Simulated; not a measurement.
## Simulated STM of Ta(100)-(2x1) missing row

Wanted: filled- and empty-state images of Ta(100)-(2x1) missing row.

Calculated with an electronic-structure code; plane-wave DFT, PBE, built-in PAW, in the first sound run; inputs show where later runs differ.

**1. Set-up**

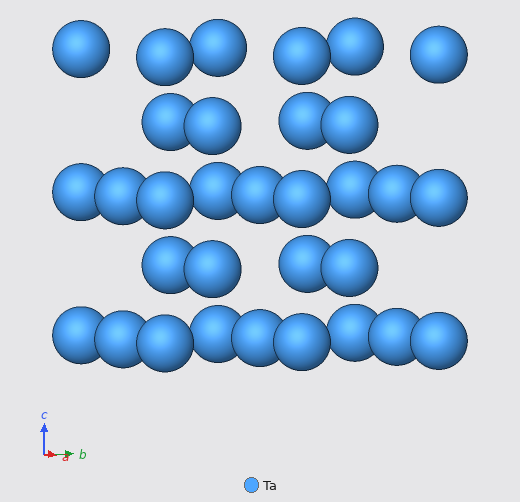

The starting structure, seen from the side, with the c axis up (tantalum blue). 1×2×1 cells are drawn. Some periodic images of atoms are drawn too.

The cell holds 9 atoms: 9 Ta. Cell: a = 6.620 Å, b = 3.310 Å, c = 23.620 Å, α = 90.0°, β = 90.0°, γ = 90.0°. Vacuum lies along c.

Coordinates:

```cif
data_structure
_symmetry_space_group_name_H-M 'P 1'
_symmetry_Int_Tables_number 1
_cell_length_a 6.6200
_cell_length_b 3.3100
_cell_length_c 23.6200
_cell_angle_alpha 90.000
_cell_angle_beta 90.000
_cell_angle_gamma 90.000
_cell_volume 517.57
loop_
_atom_site_label
_atom_site_type_symbol
_atom_site_fract_x
_atom_site_fract_y
_atom_site_fract_z
_atom_site_occupancy
Ta1 Ta 0.00000 0.00000 0.35986 1
Ta2 Ta 0.50000 0.00000 0.35986 1
Ta3 Ta 0.25000 0.50000 0.42993 1
Ta4 Ta 0.75000 0.50000 0.42993 1
Ta5 Ta 0.00000 0.00000 0.50000 1
Ta6 Ta 0.50000 0.00000 0.50000 1
Ta7 Ta 0.25000 0.50000 0.57007 1
Ta8 Ta 0.75000 0.50000 0.57007 1
Ta9 Ta 0.00000 0.00000 0.64014 1
```

**2. Relaxation**

The structure is relaxed first, because levels and dipoles at a surface follow the positions of the outer atoms.

Input file input.yaml:

```yaml
crystal:
  lattice:
    - [6.62, 0.0, 0.0]
    - [0.0, 3.31, 0.0]
    - [0.0, 0.0, 23.62]
  atoms:
    - { symbol: Ta, position: [0.0, 0.0, 0.3598645216] }
    - { symbol: Ta, position: [0.5, 0.0, 0.3598645216] }
    - { symbol: Ta, position: [0.25, 0.5, 0.4299322608] }
    - { symbol: Ta, position: [0.75, 0.5, 0.4299322608] }
    - { symbol: Ta, position: [0.0, 0.0, 0.5] }
    - { symbol: Ta, position: [0.5, 0.0, 0.5] }
    - { symbol: Ta, position: [0.25, 0.5, 0.5700677392] }
    - { symbol: Ta, position: [0.75, 0.5, 0.5700677392] }
    - { symbol: Ta, position: [0.0, 0.0, 0.6401354784] }
kpoints:
  mp_grid: { grid: [4, 8, 1] }
hamiltonian:
  xc: pbe
scf:
  occupations: { method: fermi_dirac, width: 0.1 }
  convergence: { dr2_threshold: 1.0e-08 }
efield:
  axis: 3
  dipole_correction: true
  ramp_position: 0.97
  ramp_width: 0.06
relax:
  f_tol: 0.015
  max_steps: 90
  constraints: [{ sites: [0, 1, 2, 3] }]
output:
  write_potential: true
  write_density: true
  volumetric_format: npy
```

The run is started by

```
dft run input.yaml --threads 4 --pin off --max-ram 6144MiB --backend cpu --events-out ev --progress --plain --runs-dir out
```

Numbers of over 12 decimals in the logs are rounded to 6 here.

Log:

```text
Engine: dft, x86_64-unknown-linux-gnu
Pseudopotentials: kind: paw
Pseudopotential: Ta, paw, valence charge 13, recommended cutoff 420 eV (normal), Ta.paw
Functional definition: PBE
  parameter kappa = 0.804
  parameter beta = 0.066725
  exchange = pbe_x(kappa = kappa, mu = beta*pi^2/3)
  correlation = pbe_c(beta = beta)
Crystal: 9 atoms, lattice volume = 517.566 Å³
Basis set: ecut = 420 eV, 10171 PW (Γ), exchange–correlation on 90×48×320 points (8 copies of the dense FFT grid, shifted against one another)
Bands: 71, of which v1, the nominal top of the filled ones, is band 59 counted from 1 (58 counted from 0)
Symmetry: 4 space group operations
Space group: Pmm2 (ITA 25), of the structure as read, at distance tolerance 8.0e-5 Å
k-points: 15 of 32
Non-local potential: Ta, projectors of the file, l = 0: 3, l = 1: 2, l = 2: 2, l = 3: 1
PAW form: soft (Blöchl's): semilocal exchange-correlation on the pseudo side does not see the compensation charge
PAW one-centre angular grid: Ta, 590 points (default); XC on 64 Gauss nodes
Initial density: superposition of atomic densities (neutral atoms: chi_scale 0, normalization atom), corrected by the library's trained network
Initial wavefunctions: pseudopotential atomic-orbital guess
Functional: x = pbe(κ = 0.804, μ = 0.219515), c = pbe(β = 0.066725)
SCF iter   1: F=—  HF=-89382.546117 eV  |F-HF|=—  |Δ(HF+E_count)|=         —  Δρ=6.90e-3  dr2=3.06e0  ethr=1.77e-3  p=0.013 e·Å  D=4.48e-3 V/Å  ΔV_dip=-0.11 eV  dr2_dipole=5.09e-1  V_vac-E_F(+/−)=3.99/4.09 eV  ⟨swp⟩=11.1  Hψ=5201  notcnv=0
efield: sawtooth ramp at fractional position 0.9700 (set: `efield.ramp_position`, or a place that a band, a saddle search or an elastic batch's reference lends), width 0.0600; the density the first Hamiltonian is built on has a dipole p = 0.013 e·Å; the dipole correction subtracts the counter field D = 4.48e-3 V/Å, which shifts the + side's vacuum level by -0.11 eV against the − side's; the planar-averaged density in the ramp window peaks in size at 4.1e-5 e/Å³
preconditioner: auto → LDOS  [metal: Δε(μ)=0.049 eV  Ē_g=3.328 eV  σ=0.100 eV  W_gap=0.12  n_scr=78 (ndim 8)  ℏωp=10.9 eV  f_vac=0.571  D(μ)=9.65/eV (n_scr^D=34)  β→1.0]
SCF iter   2: F=—  HF=-89382.449931 eV  |F-HF|=—  |Δ(HF+E_count)|=   9.62e-2  Δρ=3.70e-3  dr2=6.21e-1  ethr=1.77e-3  p=0.033 e·Å  D=1.17e-2 V/Å  ΔV_dip=-0.28 eV  dr2_dipole=8.39e-2  V_vac-E_F(+/−)=3.64/3.91 eV  ⟨swp⟩=3.3  Hψ=1581  notcnv=0
SCF iter   3: F=—  HF=-89382.422697 eV  |F-HF|=—  |Δ(HF+E_count)|=   2.72e-2  Δρ=7.49e-4  dr2=1.65e-2  ethr=5.31e-4  p=0.037 e·Å  D=1.31e-2 V/Å  ΔV_dip=-0.31 eV  dr2_dipole=1.62e-3  V_vac-E_F(+/−)=3.65/3.96 eV  ⟨swp⟩=1.9  Hψ=1287  notcnv=0
SCF iter   4: F=—  HF=-89382.422601 eV  |F-HF|=—  |Δ(HF+E_count)|=   9.60e-5  Δρ=2.12e-4  dr2=4.30e-4  ethr=1.41e-5  p=0.042 e·Å  D=1.47e-2 V/Å  ΔV_dip=-0.35 eV  dr2_dipole=3.16e-5  V_vac-E_F(+/−)=3.61/3.96 eV  ⟨swp⟩=2.3  Hψ=1452  notcnv=0
SCF iter   5: F=—  HF=-89382.422733 eV  |F-HF|=—  |Δ(HF+E_count)|=   1.33e-4  Δρ=8.17e-5  dr2=1.04e-4  ethr=3.67e-7  p=0.045 e·Å  D=1.57e-2 V/Å  ΔV_dip=-0.37 eV  dr2_dipole=2.27e-5  V_vac-E_F(+/−)=3.60/3.97 eV  ⟨swp⟩=3.3  Hψ=2196  notcnv=0
SCF iter   6: F=—  HF=-89382.422740 eV  |F-HF|=—  |Δ(HF+E_count)|=   6.81e-6  Δρ=2.61e-5  dr2=9.26e-6  ethr=8.88e-8  p=0.046 e·Å  D=1.61e-2 V/Å  ΔV_dip=-0.38 eV  dr2_dipole=2.23e-6  V_vac-E_F(+/−)=3.59/3.97 eV  ⟨swp⟩=2.0  Hψ=1536  notcnv=0
SCF iter   7: F=—  HF=-89382.422743 eV  |F-HF|=—  |Δ(HF+E_count)|=   3.38e-6  Δρ=7.25e-6  dr2=7.39e-7  ethr=7.92e-9  p=0.047 e·Å  D=1.63e-2 V/Å  ΔV_dip=-0.39 eV  dr2_dipole=2.95e-7  V_vac-E_F(+/−)=3.59/3.97 eV  ⟨swp⟩=2.2  Hψ=1625  notcnv=0
SCF iter   8: F=—  HF=-89382.422744 eV  |F-HF|=—  |Δ(HF+E_count)|=   4.01e-7  Δρ=2.57e-6  dr2=6.38e-8  ethr=6.32e-10  p=0.047 e·Å  D=1.64e-2 V/Å  ΔV_dip=-0.39 eV  dr2_dipole=5.27e-10  V_vac-E_F(+/−)=3.59/3.98 eV  ⟨swp⟩=2.6  Hψ=1757  notcnv=0
SCF iter   9: F=—  HF=-89382.422744 eV  |F-HF|=—  |Δ(HF+E_count)|=   9.77e-8  Δρ=9.10e-7  dr2=1.52e-8  ethr=8.55e-12  p=0.047 e·Å  D=1.64e-2 V/Å  ΔV_dip=-0.39 eV  dr2_dipole=1.78e-9  V_vac-E_F(+/−)=3.59/3.98 eV  ⟨swp⟩=11.8  Hψ=8125  notcnv=0
SCF iter  10: F=-89382.422744 eV  HF=-89382.422744 eV  |F-HF|=4.37e-10  |Δ(HF+E_count)|=   1.33e-8  Δρ=2.34e-7  dr2=7.26e-10  ethr=8.55e-12  p=0.047 e·Å  D=1.64e-2 V/Å  ΔV_dip=-0.39 eV  dr2_dipole=4.59e-11  V_vac-E_F(+/−)=3.59/3.98 eV  ⟨swp⟩=10.3  Hψ=7011  notcnv=0
SCF 1 converged in 10 iterations: F = -89382.422744 eV  dr2 = 7.26e-10
  greatest PAW one-centre occupation: 0.999 electrons in one spin orbital (limit 2), on the Ta atom at site 5 (counted from 0), in its partial waves of l = 0
relax step   1: F+E_penalty+E_count = -89382.42274395 eV  Δ(F+E_penalty+E_count) = +0.000e0 eV  max|allowed force component| = 2.060e0 eV/Å  Δτ_max = 0.0000 Å  (10 SCF iters, accepted)
Initial density: handed on by an earlier stage of this run
Initial wavefunctions: those handed on with the density
iter 1 solved again at ethr=2.49e-3 eV; its pass at ethr=3.10e-3 eV (dr2=2.91e0 eV) is discarded
SCF iter   1: F=—  HF=-89382.926618 eV  |F-HF|=—  |Δ(HF+E_count)|=         —  Δρ=9.57e-3  dr2=3.45e0  ethr=2.49e-3  p=0.047 e·Å  D=1.64e-2 V/Å  ΔV_dip=-0.39 eV  dr2_dipole=6.32e-1  V_vac-E_F(+/−)=3.65/4.04 eV  ⟨swp⟩=1.0  Hψ=3626  notcnv=0
efield: sawtooth ramp at fractional position 0.9700 (set: `efield.ramp_position`, or a place that a band, a saddle search or an elastic batch's reference lends), width 0.0600; the density the first Hamiltonian is built on has a dipole p = 0.047 e·Å; the dipole correction subtracts the counter field D = 1.64e-2 V/Å, which shifts the + side's vacuum level by -0.39 eV against the − side's; the planar-averaged density in the ramp window peaks in size at 2.6e-6 e/Å³
preconditioner: auto → LDOS  [metal: Δε(μ)=0.010 eV  Ē_g=3.371 eV  σ=0.100 eV  W_gap=0.03  n_scr=78 (ndim 8)  ℏωp=10.9 eV  f_vac=0.578  D(μ)=9.37/eV (n_scr^D=34)  β→1.0]
SCF iter   2: F=—  HF=-89382.743432 eV  |F-HF|=—  |Δ(HF+E_count)|=   1.83e-1  Δρ=3.94e-3  dr2=2.14e-1  ethr=2.49e-3  p=0.056 e·Å  D=1.97e-2 V/Å  ΔV_dip=-0.47 eV  dr2_dipole=2.73e-3  V_vac-E_F(+/−)=3.50/3.97 eV  ⟨swp⟩=3.1  Hψ=1665  notcnv=0
SCF iter   3: F=—  HF=-89382.721397 eV  |F-HF|=—  |Δ(HF+E_count)|=   2.20e-2  Δρ=1.67e-3  dr2=5.60e-2  ethr=1.83e-4  p=0.041 e·Å  D=1.44e-2 V/Å  ΔV_dip=-0.34 eV  dr2_dipole=1.95e-5  V_vac-E_F(+/−)=3.64/3.98 eV  ⟨swp⟩=3.2  Hψ=2240  notcnv=0
[...]
SCF iter   7: F=—  HF=-89382.710398 eV  |F-HF|=—  |Δ(HF+E_count)|=   2.34e-5  Δρ=1.32e-5  dr2=1.86e-6  ethr=1.75e-8  p=0.043 e·Å  D=1.50e-2 V/Å  ΔV_dip=-0.35 eV  dr2_dipole=1.93e-7  V_vac-E_F(+/−)=3.62/3.97 eV  ⟨swp⟩=2.4  Hψ=1857  notcnv=0
SCF iter   8: F=—  HF=-89382.710385 eV  |F-HF|=—  |Δ(HF+E_count)|=   1.38e-5  Δρ=5.24e-6  dr2=4.24e-7  ethr=1.59e-9  p=0.042 e·Å  D=1.48e-2 V/Å  ΔV_dip=-0.35 eV  dr2_dipole=1.75e-10  V_vac-E_F(+/−)=3.62/3.97 eV  ⟨swp⟩=2.7  Hψ=2247  notcnv=0
SCF iter   9: F=—  HF=-89382.710385 eV  |F-HF|=—  |Δ(HF+E_count)|=   2.36e-7  Δρ=1.59e-6  dr2=2.37e-8  ethr=3.62e-10  p=0.042 e·Å  D=1.48e-2 V/Å  ΔV_dip=-0.35 eV  dr2_dipole=1.38e-9  V_vac-E_F(+/−)=3.62/3.97 eV  ⟨swp⟩=2.1  Hψ=1667  notcnv=0
SCF iter  10: F=-89382.710385 eV  HF=-89382.710385 eV  |F-HF|=4.61e-9  |Δ(HF+E_count)|=   2.59e-8  Δρ=5.18e-7  dr2=2.11e-9  ethr=8.55e-12  p=0.042 e·Å  D=1.48e-2 V/Å  ΔV_dip=-0.35 eV  dr2_dipole=4.50e-11  V_vac-E_F(+/−)=3.62/3.97 eV  ⟨swp⟩=11.0  Hψ=7856  notcnv=0
SCF 3 converged in 10 iterations: F = -89382.710385 eV  dr2 = 2.11e-9
relax step   3: F+E_penalty+E_count = -89382.71038481 eV  Δ(F+E_penalty+E_count) = +1.258e-3 eV  max|allowed force component| = 3.145e-1 eV/Å  Δτ_max = 0.1314 Å  (10 SCF iters, rejected (line search))
[...]
relax step   4: F+E_penalty+E_count = -89382.73347916 eV  Δ(F+E_penalty+E_count) = -2.184e-2 eV  max|allowed force component| = 5.355e-2 eV/Å  Δτ_max = 0.0657 Å  (9 SCF iters, accepted)
SCF iter   1: F=—  HF=-89382.734081 eV  |F-HF|=—  |Δ(HF+E_count)|=         —  Δρ=3.43e-4  dr2=5.02e-3  ethr=3.78e-5  p=0.044 e·Å  D=1.54e-2 V/Å  ΔV_dip=-0.36 eV  dr2_dipole=8.79e-4  V_vac-E_F(+/−)=3.60/3.97 eV  ⟨swp⟩=1.7  Hψ=1391  notcnv=0
efield: sawtooth ramp at fractional position 0.9700 (set: `efield.ramp_position`, or a place that a band, a saddle search or an elastic batch's reference lends), width 0.0600; the density the first Hamiltonian is built on has a dipole p = 0.044 e·Å; the dipole correction subtracts the counter field D = 1.54e-2 V/Å, which shifts the + side's vacuum level by -0.36 eV against the − side's; the planar-averaged density in the ramp window peaks in size at 1.1e-6 e/Å³
preconditioner: auto → LDOS  [metal: Δε(μ)=0.022 eV  Ē_g=3.372 eV  σ=0.100 eV  W_gap=0.06  n_scr=78 (ndim 8)  ℏωp=10.9 eV  f_vac=0.580  D(μ)=9.94/eV (n_scr^D=40)  β→1.0]
SCF iter   2: F=—  HF=-89382.733821 eV  |F-HF|=—  |Δ(HF+E_count)|=   2.61e-4  Δρ=1.53e-4  dr2=3.14e-4  ethr=4.29e-6  p=0.044 e·Å  D=1.54e-2 V/Å  ΔV_dip=-0.36 eV  dr2_dipole=1.29e-5  V_vac-E_F(+/−)=3.61/3.97 eV  ⟨swp⟩=2.0  Hψ=1539  notcnv=0
SCF iter   3: F=—  HF=-89382.733813 eV  |F-HF|=—  |Δ(HF+E_count)|=   7.63e-6  Δρ=8.67e-5  dr2=1.42e-4  ethr=2.68e-7  p=0.044 e·Å  D=1.54e-2 V/Å  ΔV_dip=-0.36 eV  dr2_dipole=2.02e-6  V_vac-E_F(+/−)=3.60/3.97 eV  ⟨swp⟩=3.0  Hψ=1907  notcnv=0
SCF iter   4: F=—  HF=-89382.733791 eV  |F-HF|=—  |Δ(HF+E_count)|=   2.20e-5  Δρ=3.22e-5  dr2=2.15e-5  ethr=1.22e-7  p=0.044 e·Å  D=1.54e-2 V/Å  ΔV_dip=-0.36 eV  dr2_dipole=8.96e-10  V_vac-E_F(+/−)=3.61/3.97 eV  ⟨swp⟩=2.0  Hψ=1431  notcnv=0
SCF iter   5: F=—  HF=-89382.733798 eV  |F-HF|=—  |Δ(HF+E_count)|=   7.37e-6  Δρ=6.97e-6  dr2=1.09e-6  ethr=1.84e-8  p=0.044 e·Å  D=1.53e-2 V/Å  ΔV_dip=-0.36 eV  dr2_dipole=3.29e-9  V_vac-E_F(+/−)=3.61/3.97 eV  ⟨swp⟩=2.1  Hψ=1632  notcnv=0
SCF iter   6: F=—  HF=-89382.733794 eV  |F-HF|=—  |Δ(HF+E_count)|=   4.75e-6  Δρ=1.75e-6  dr2=5.64e-8  ethr=9.28e-10  p=0.044 e·Å  D=1.53e-2 V/Å  ΔV_dip=-0.36 eV  dr2_dipole=4.12e-9  V_vac-E_F(+/−)=3.61/3.97 eV  ⟨swp⟩=2.4  Hψ=1759  notcnv=0
SCF iter   7: F=-89382.733794 eV  HF=-89382.733794 eV  |F-HF|=2.43e-9  |Δ(HF+E_count)|=   2.36e-8  Δρ=6.32e-7  dr2=5.47e-9  ethr=8.55e-12  p=0.044 e·Å  D=1.53e-2 V/Å  ΔV_dip=-0.36 eV  dr2_dipole=4.88e-12  V_vac-E_F(+/−)=3.61/3.97 eV  ⟨swp⟩=11.3  Hψ=8181  notcnv=0
SCF 5 converged in 7 iterations: F = -89382.733794 eV  dr2 = 5.47e-9
relax step   5: F+E_penalty+E_count = -89382.73379358 eV  Δ(F+E_penalty+E_count) = -3.144e-4 eV  max|allowed force component| = 1.285e-2 eV/Å  Δτ_max = 0.0047 Å  (7 SCF iters, accepted)
NSCF: frozen V_eff on 15 k-points
the band table was solved once a step of the walk had ended and its energy, with any forces and stress, was formed, with the checks that follow a solve (5231 applications of the Hamiltonian). They found nothing against the state; the energy, forces and stress were not computed again (output.eigenvalues in the input reference)
WARN: The output density's exchange-correlation potential varies sharply where the density is thin. Do not read a vacuum level from v_tot or v_xc, or from such a field of the output density. On a cell that repeats whose density bears no net charge and no dipole along the vacuum's axis use v_es (v_loc + v_h of the components); under efield.dipole_correction with no amplitude use v_es + v_field, which holds any externa [...]
SCF converged after 7 iterations
Free energy (F): -89382.733794 eV
Harris-Foulkes:  -89382.733794 eV  (|F-HF|=2.43e-9)
Internal energy: -89382.400686 eV  (E = F + TS)
E sigma→0 (E₀):  -89382.567240 eV
Entropy (-TS):   -0.333108 eV (-37.012 meV/atom)
Fermi energy:    3.460890 eV
Dipole field:    D = 0.015301 V/Å  (p = 0.043766 e·Å, saw-weighted, corrected)
Work function:   Φ+ = 3.6077 eV   Φ− = 3.9691 eV
Levels:          The Fermi level and band energies are counted from a zero that moves with the ramp; work functions are not
--- Per-component energies (eV) ---
  E_band       = -2746.327397
  E_kinetic    = 3273.201783
  E_local      = -109436.483180  (includes V_loc(G=0)·N_el)
  E_nonlocal   = 133.639201
  E_hartree    = 53057.760463
  E_xc         = -1953.885150
  E_vxc        = -1819.984551  (∫ρ·V_xc dr)
  E_paw        = -75567.346548  (= ΣΔE_a)
  E_vpaw       = -1012.938721  (= ΣTr[D̂ρ^β])
  E_aug_tail   = 0.001309  (compensation charges beyond the density's cutoff)
  E_efield     = 0.000335  (sawtooth field / dipole correction)
  E_vefield    = 0.714033  (∫n·V_field dr)
  E_ewald      = 41110.711102
  E_smearing   = -0.333108  (= −TS)
  E_closure    = -0.000000  (closes the sum)
  Σ components = -89382.733794   (vs F -89382.733794, Δ=0.00e0)
--- Forces (eV/Å), atoms counted from 1 ---
  atom   1  Ta     0.00000000     0.00000000     1.34631205
  atom   2  Ta     0.00000000     0.00000000     1.20133832
  atom   3  Ta     0.02297834     0.00000000    -1.27352393
  atom   4  Ta    -0.02297834     0.00000000    -1.27352393
  atom   5  Ta     0.00000000     0.00000000    -0.00541333
  atom   6  Ta     0.00000000     0.00000000     0.00754034
  atom   7  Ta    -0.00865008     0.00000000     0.00505395
  atom   8  Ta     0.00865008     0.00000000     0.00505395
  atom   9  Ta     0.00000000     0.00000000    -0.01285012
  max |Σ_I F_I| component: 1.27e-5 eV/Å
--- Band table (eV; the first three rows and the last of 15) ---
  k-point 0: bands = [... 55 lower, 3.3809, 3.3839, 3.7199, 3.8976, 3.9040, 4.1821, 4.1881, 4.2012, ... 8 higher]
  k-point 1: bands = [... 55 lower, 3.4427, 3.5112, 3.6227, 3.7722, 3.7855, 4.0122, 4.1109, 4.2305, ... 8 higher]
  k-point 2: bands = [... 55 lower, 2.8967, 2.9782, 3.1558, 3.5396, 3.7480, 3.7823, 3.9804, 4.2592, ... 8 higher]
  k-point 14: bands = [... 55 lower, 2.8928, 2.9333, 3.1242, 3.2143, 3.3132, 3.8136, 3.8415, 4.0166, ... 8 higher]
--- Relaxed structure (5 steps of the walk, 4 accepted, 0 SCFs on fresh bases) ---
  F+E_penalty+E_count = -89382.73379358 eV   max|allowed force component| = 1.285e-2 eV/Å
  atoms:
    - { symbol: Ta, position: [0.0, 0.0, 0.3598645216] }
    - { symbol: Ta, position: [0.5, 0.0, 0.3598645216] }
    - { symbol: Ta, position: [0.25, 0.5, 0.4299322608] }
    - { symbol: Ta, position: [0.750000, 0.5, 0.4299322608] }
    - { symbol: Ta, position: [0.0, 0.0, 0.498655] }
    - { symbol: Ta, position: [0.5, 0.0, 0.500102] }
    - { symbol: Ta, position: [0.243960, 0.5, 0.570184] }
    - { symbol: Ta, position: [0.756040, 0.5, 0.570184] }
    - { symbol: Ta, position: [0.0, 0.0, 0.629453] }
```

Wall time 18 s (4 threads of AMD EPYC 9R45, shared host); peak memory 1.3 GiB.

The steps of the relaxation:

```csv
step,energy less that of the first step (eV),largest force component (eV/Å)
1,0.0000,2.0596
2,-0.2889,0.3438
3,-0.2876,0.3145
4,-0.3107,0.0536
5,-0.3111,0.0129
```

Relaxation step 3 was tried and not accepted.

Forces are held to the 4 operations that the run works with; a distortion that breaks them can't arise in this run.

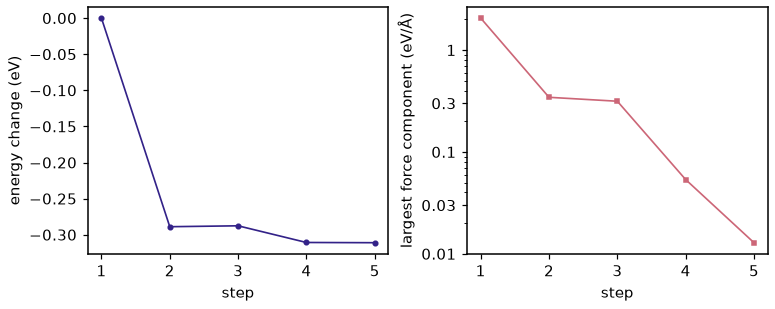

Energy and largest force along the relaxation.

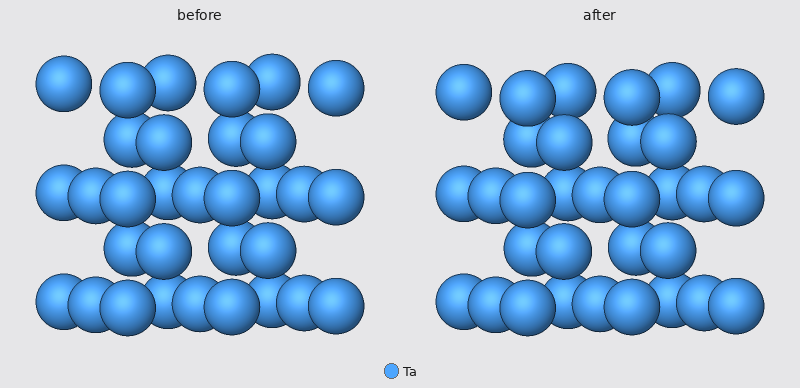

Before and after, at one scale.

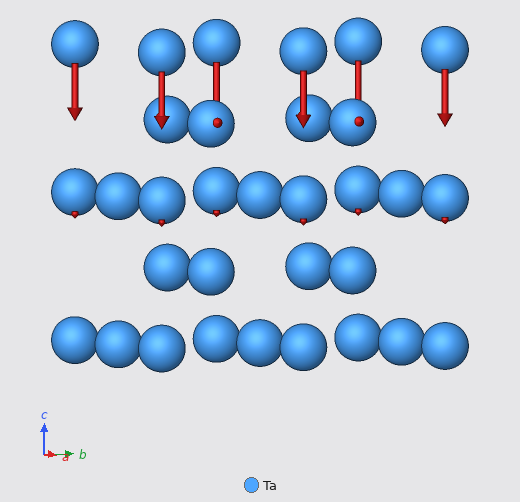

Displacements in the relaxation, exaggerated; the longest in the cell stands for 0.25 Å. 1×2×1 cells are drawn. Some periodic images of atoms are drawn too.

The atoms that moved most (Å):

| atom | dx | dy | dz | length |
| --- | --- | --- | --- | --- |
| Ta9 | 0.000 | 0.000 | -0.252 | 0.252 |
| Ta7 | -0.040 | 0.000 | 0.003 | 0.040 |
| Ta8 | 0.040 | 0.000 | 0.003 | 0.040 |
| Ta5 | 0.000 | 0.000 | -0.032 | 0.032 |

This step gave:

| Property | Result |
| --- | --- |
| energy at zero smearing | -89382.5672 eV |
| work function, upper face | 3.608 eV |
| work function, lower face | 3.969 eV |
| dipole along the normal | 0.04377 e·Å |
| step between the vacuum levels | -0.3614 eV |

The relaxation took 5 steps and lowered the energy by 0.31 eV; the largest force on the free atoms ends at 0.013 eV/Å.

The work function of the upper face is 3.61 eV.

(Part 1 of 3 ends here.)

[Logs are printed without paths, hosts, clocks, repeated set-up lines and the standing remarks that a program may print on its own settings, such as how far it seeks lower states.]

[Hosts, paths, dates, database ids (printed as entryN), source tags and the programs' standing remarks are cut or masked in the printed files.]
